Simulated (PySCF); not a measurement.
NMR shielding calculation, with input and output: C₄H₆F₂S

System: C₄H₆F₂S, SMILES FC1(F)CCSC1.
Method: GIAO CAM-B3LYP/pcSseg-1 NMR shielding, non-relativistic, gas phase (PySCF 2.14.0).

The geometry comes from this level: GFN2-xTB, coordinate held. Figures and captions count atoms from 1; the log counts them from 0 in places.

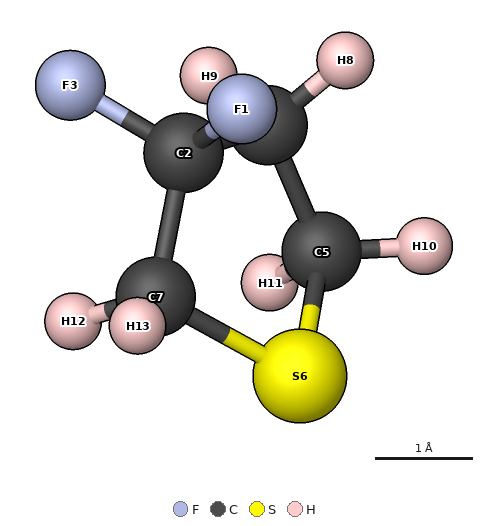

Fig. 1: The structure (ball-and-stick view, seen at a tilt; atoms are numbered from 1 in the order of the input). Bond lengths as drawn: C–C 1.52 to 1.53 Å, C–F 1.36 to 1.37 Å, C–H 1.09 Å and C–S 1.81 to 1.83 Å.

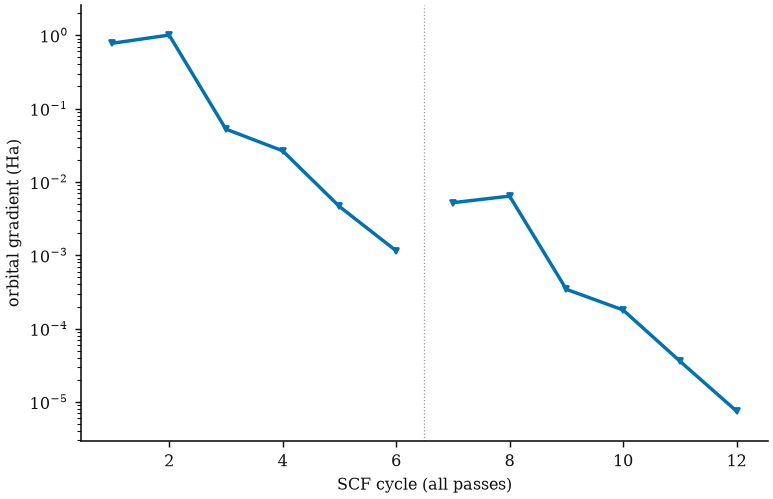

Fig. 2: Convergence of the self-consistent field: orbital gradient against the SCF cycle. The dotted line marks the change from a coarse to the final integration grid. The first 6 cycles use a coarse grid, the final grid takes over at cycle 7, and the field converges after 12 cycles in all.

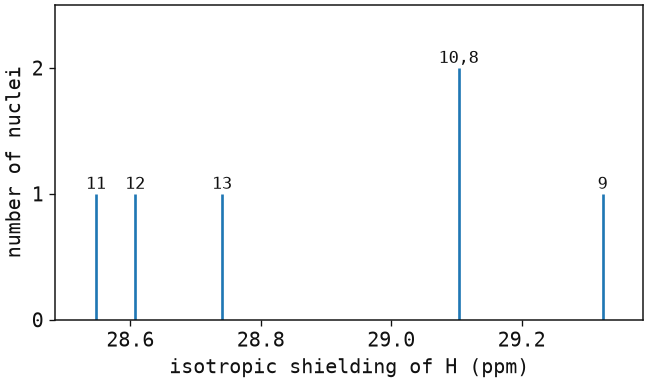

Fig. 3: Isotropic shieldings of the hydrogen nuclei in this fixed geometry, labelled by atom number; shielding grows to the right, so chemical shift grows to the left. The least shielded is H11 (28.5 ppm), the most shielded H9 (29.3 ppm).

The input that produced these results follows, with the program's output.

The input:
```
{"job": {"kind": "nmr", "xc": "CAM-B3LYP", "basis": "pcSseg-1", "every": 2, "pop": false}, "charge": 0, "multiplicity": 1}
F     -1.147498     1.317171     1.196424
C     -0.724845     0.745283     0.036626
F     -1.227025     1.555712    -0.941734
C      0.807625     0.707125    -0.021307
C      1.293084    -0.735827     0.105168
S     -0.103019    -1.743778     0.717851
C     -1.293991    -0.659234    -0.107976
H      1.189569     1.321727     0.794671
H      1.129394     1.148783    -0.964529
H      2.110333    -0.844407     0.812770
H      1.597142    -1.143620    -0.859025
H     -1.368105    -0.916842    -1.165428
H     -2.266411    -0.748912     0.370580
```

The first line tells a small driver script what to run in PySCF; the rest is the geometry in Å.

Launch command:
```bash
OMP_NUM_THREADS=1 python <driver script> task.json out
```

Log:
```
coarse grid: 11864 points
cycle   1  E = -753.5755282121  dE =  1.112e+00  |g| = 7.767e-01  |ddm| = 3.199e+00
cycle   2  E = -753.5344577951  dE =  4.107e-02  |g| = 1.004e+00  |ddm| = 1.020e+00
cycle   3  E = -753.6848720848  dE = -1.504e-01  |g| = 5.244e-02  |ddm| = 5.273e-01
cycle   4  E = -753.6853626873  dE = -4.906e-04  |g| = 2.655e-02  |ddm| = 6.379e-02
cycle   5  E = -753.6855104465  dE = -1.478e-04  |g| = 4.625e-03  |ddm| = 2.402e-02
cycle   6  E = -753.6855161856  dE = -5.739e-06  |g| = 1.152e-03  |ddm| = 6.247e-03
final grid: 112024 points
cycle   7  E = -753.7489616083  dE = -2.753e-05  |g| = 5.207e-03  |ddm| = 1.422e-02
cycle   8  E = -753.7489596965  dE =  1.912e-06  |g| = 6.401e-03  |ddm| = 7.196e-03
cycle   9  E = -753.7489668269  dE = -7.130e-06  |g| = 3.435e-04  |ddm| = 3.775e-03
cycle  10  E = -753.7489668442  dE = -1.726e-08  |g| = 1.795e-04  |ddm| = 3.555e-04
cycle  11  E = -753.7489668507  dE = -6.509e-09  |g| = 3.609e-05  |ddm| = 1.415e-04
cycle  12  E = -753.7489668510  dE = -2.867e-10  |g| = 7.501e-06  |ddm| = 4.790e-05
converged SCF energy = -753.7489668510

GIAO shielding tensors (ppm)
atom      isotropic    diamagn.    paramagn.     s11        s22        s33       span
  0 F      276.003     474.233    -198.229    205.490    274.063    348.457    142.967
  1 C       42.843     240.802    -197.959     27.288     49.889     51.351     24.063
  2 F      283.665     473.676    -190.011    170.033    321.409    359.554    189.521
  3 C      142.140     248.717    -106.577    114.545    137.390    174.486     59.942
  4 C      153.271     248.427     -95.156    119.665    165.044    175.103     55.438
  5 S      498.258    1054.832    -556.574    274.514    428.223    792.038    517.524
  6 C      139.266     251.142    -111.876    113.697    138.140    165.960     52.263
  7 H       29.107      29.474      -0.367     24.642     28.461     34.218      9.576
  8 H       29.324      29.948      -0.624     24.622     28.466     34.885     10.263
  9 H       29.099      29.049       0.050     24.182     26.193     36.924     12.742
 10 H       28.547      29.682      -1.135     22.478     27.243     35.920     13.443
 11 H       28.607      30.117      -1.510     23.075     27.953     34.793     11.718
 12 H       28.740      28.879      -0.138     24.820     26.470     34.931     10.112
```

Summary:

- outcome: converged
- total energy: −753.748967 hartree
- HOMO: −8.10 eV
- LUMO: 1.66 eV
- dipole moment: 2.02 D
- isotropic shielding, F: 276.0 to 283.7 ppm
- isotropic shielding, C: 42.8 to 153.3 ppm
- isotropic shielding, S: 498.3 ppm
- isotropic shielding, H: 28.5 to 29.3 ppm
- hardware: 1 CPU thread, shared host
- wall time: 19 s
- peak memory: 0.84 GiB

Hardware: one thread of Arm Neoverse V1. The machine was shared with other jobs.
